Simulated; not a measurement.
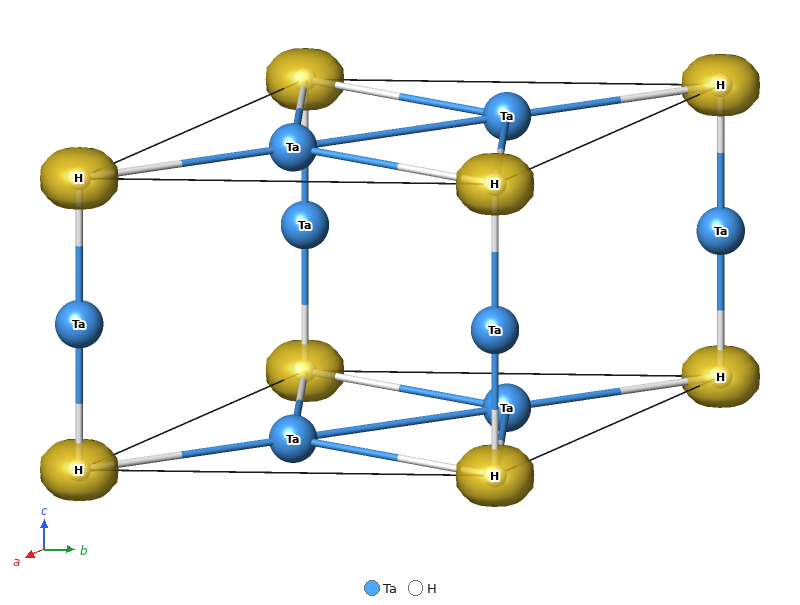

Ta3H. Isosurface of the ELF at 0.9 (yellow), seen at an oblique angle. Core shells and regions of very low density are left out. Sticks mark near contacts.

Space group P6/mmm; a structure generated by program, which may or may not match a known phase.

Computed with an electronic-structure code, DFT PBE, scalar-relativistic, plane waves, PAW.

In a PAW calculation such maps are meaningful between the atoms, not at the nuclei.

Where are the electrons localised?

At this value the surface marks out one region around a hydrogen nucleus, counted in one cell of 4 atoms. Regions shared between cells count once.

Values along some short contacts:
Ta–H (1.68 Å): the ELF climbs to about 1 towards the hydrogen. Ta–Ta (2.66 Å): the ELF is about 0.30 at the midpoint: no localised pair shows between them.

Cost: the PBE cell relaxation behind this (4 atoms in its input) took 71 s on one thread of Arm Neoverse V1, with a peak memory of 0.48 GiB. The host was shared with other jobs. The program was a development build.
